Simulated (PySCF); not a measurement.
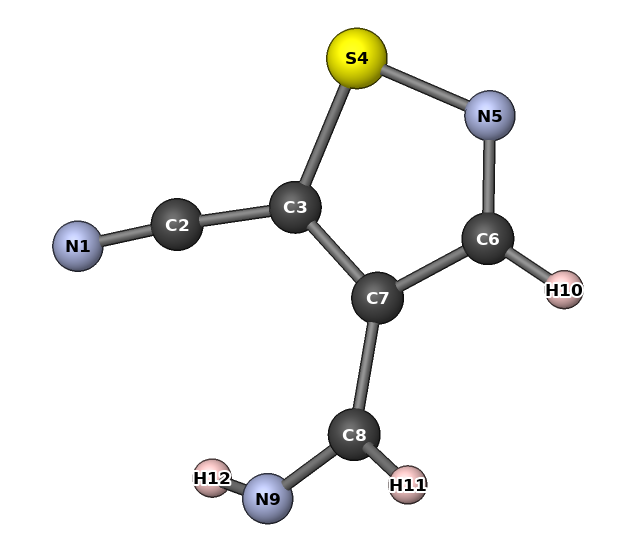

The questions are on isotropic NMR shieldings of the C atoms. Geometry: a frame of a GFN2-xTB molecular-dynamics simulation, not a minimum. Properties computed with GIAO PBE0/pcSseg-1 NMR shielding, non-relativistic, gas phase (PySCF 2.14.0).

Give the isotropic NMR shieldings of the C atoms atom by atom.

```
atom  σ (ppm)
  C2     71.4
  C3     42.4
  C6     22.5
  C7     35.6
  C8     23.8
```

The PBE0/pcSseg-1 NMR shielding run behind this (12 atoms in its input) needed 62 s of wall time on one thread (processor not recorded).
